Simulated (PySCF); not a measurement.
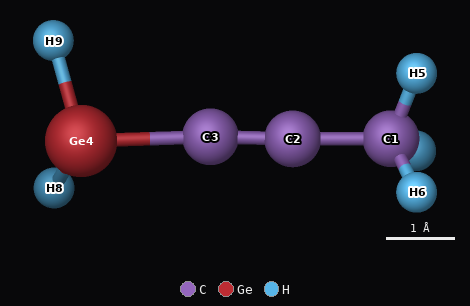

The structure as given in the input (ball-and-stick view, seen at a tilt; atoms are numbered from 1 in the order of the input). Sticks mark near contacts. Bond lengths as drawn: C–C 1.21 to 1.45 Å, C–Ge 1.91 Å, C–H 1.09 Å and Ge–H 1.55 Å.

**Single-point calculation of C$_{3}$H$_{5}$Ge**

System: C$_{3}$H$_{5}$Ge, multiplicity 2, SMILES CC#[C][GeH2].
Method: MP2/cc-pVDZ, UHF (PySCF 2.14.0).

The geometry comes from this level: GFN2-xTB.

### Input (run.py)
```python
from pyscf import gto, mp

system = gto.M(
    atom=[
    ('C', (-0.282010, 1.912690, 0.238790)),
    ('C', (0.021510, 0.527830, -0.046650)),
    ('C', (0.223150, -0.651930, -0.226030)),
    ('Ge', (0.674170, -2.446470, -0.687170)),
    ('H', (0.355710, 2.278700, 1.043110)),
    ('H', (-0.112230, 2.517330, -0.652550)),
    ('H', (-1.325030, 2.013810, 0.538950)),
    ('H', (-0.715760, -3.113670, -0.871580)),
    ('H', (1.160490, -3.038290, 0.663130)),
],
    max_memory=1860,
    basis='cc-pvdz',
    spin=1,
    charge=0,
    verbose=3,
)

myscf = system.UHF()
myscf.conv_tol = 1e-10
myscf.kernel()
if not myscf.converged:
    myscf = myscf.newton().run(myscf.mo_coeff, myscf.mo_occ)

pt = mp.MP2(myscf, frozen=1).run()
e_final = pt.e_tot
print('Final energy', e_final)
```

Run as:
```bash
OMP_NUM_THREADS=1 python run.py
```

### Output
```
WARN: HOMO -0.148169612829392 >= LUMO -0.148169612829392

converged SCF energy = -2191.76503327971  <S^2> = 0.80017138  2S+1 = 2.0495574
E(UMP2) = -2192.27106939579  E_corr = -0.50603611607366
E(SCS-UMP2) = -2192.26439520466  E_corr = -0.499361924942201
Final energy -2192.2710693957874
```

### Summary

| quantity | value |
| --- | --- |
| outcome | converged |
| total energy | −2192.271069 hartree |
| SCF energy | −2191.765033 hartree |
| correlation energy | −0.506036 hartree |
| basis functions | 94 |
| ⟨S²⟩ | 0.800 |
| hardware | 1 thread of Intel Xeon (Granite Rapids), 64 GiB of memory available, shared host |
| wall time | 4.2 s |
| peak memory | 0.33 GiB |
